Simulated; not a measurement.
```yaml
atoms:
  - { symbol: C, position_ang: [-4.8861, 0.9248, -0.3012] }
  - { symbol: C, position_ang: [-4.9549, -0.4704, -0.1819] }
  - { symbol: C, position_ang: [-3.7801, -1.2318, -0.0819] }
  - { symbol: C, position_ang: [-2.4934, -0.6062, -0.0995] }
  - { symbol: C, position_ang: [-1.3124, -1.3498, -0.0008] }
  - { symbol: C, position_ang: [-0.0354, -0.7149, -0.0206] }
  - { symbol: C, position_ang: [1.1732, -1.4655, 0.0792] }
  - { symbol: C, position_ang: [2.4220, -0.8350, 0.0583] }
  - { symbol: C, position_ang: [3.6413, -1.5771, 0.1576] }
  - { symbol: C, position_ang: [4.8857, -0.9283, 0.1346] }
  - { symbol: C, position_ang: [4.9545, 0.4667, 0.0127] }
  - { symbol: C, position_ang: [3.7796, 1.2280, -0.0864] }
  - { symbol: C, position_ang: [2.4929, 0.6025, -0.0665] }
  - { symbol: C, position_ang: [1.3118, 1.3461, -0.1647] }
  - { symbol: C, position_ang: [0.0349, 0.7112, -0.1437] }
  - { symbol: C, position_ang: [-1.1737, 1.4619, -0.2429] }
  - { symbol: C, position_ang: [-2.4225, 0.8314, -0.2229] }
  - { symbol: C, position_ang: [-3.6417, 1.5737, -0.3223] }
  - { symbol: H, position_ang: [-5.8039, 1.5133, -0.3784] }
  - { symbol: H, position_ang: [-5.9264, -0.9710, -0.1663] }
  - { symbol: H, position_ang: [-3.8453, -2.3195, 0.0110] }
  - { symbol: H, position_ang: [-1.3646, -2.4380, 0.0931] }
  - { symbol: H, position_ang: [1.1181, -2.5535, 0.1736] }
  - { symbol: H, position_ang: [3.5993, -2.6658, 0.2526] }
  - { symbol: H, position_ang: [5.8035, -1.5166, 0.2123] }
  - { symbol: H, position_ang: [5.9261, 0.9670, -0.0055] }
  - { symbol: H, position_ang: [3.8447, 2.3157, -0.1804] }
  - { symbol: H, position_ang: [1.3639, 2.4342, -0.2598] }
  - { symbol: H, position_ang: [-1.1185, 2.5500, -0.3363] }
  - { symbol: H, position_ang: [-3.5997, 2.6625, -0.4159] }
```

These are results of an electronic-structure code, DFT custom functional, Gaussian basis def2-SVP, not measurements.

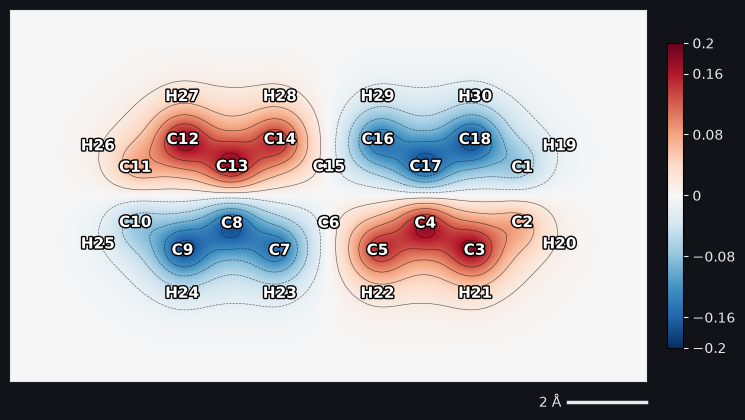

C18H12 (charge +2, triplet). The HOMO−1 (β) on a plane 0.8 Å above the molecular plane (values in Å⁻³ᐟ²; the overall sign is arbitrary).

What is the character of this orbital?

Answer. It lies mainly on C3 (about 10 %), C9 (about 10 %), C12 (about 10 %), C18 (about 10 %), C8 (about 10 %), C13 (about 10 %), C17 (about 10 %) and C4 (about 10 %); it changes sign across the molecular plane (π type); it is ungerade (odd under inversion); π-bonding across C3–C4, C8–C9, C12–C13 and C17–C18; π-antibonding (a node) across C4–C17 and C8–C13. Its energy is −14.99 eV.

Timing: the run behind this (30 atoms in its input) took 4.1 min of wall time on 4 threads of Intel Xeon Platinum 8488C (Sapphire Rapids), with a peak memory of 2.7 GiB. The command was `dft run input.yaml --threads 4 --pin off --max-ram 10240MiB --backend cpu --events-out ev --progress --plain --runs-dir out`. The host was shared, and the program was a development build.
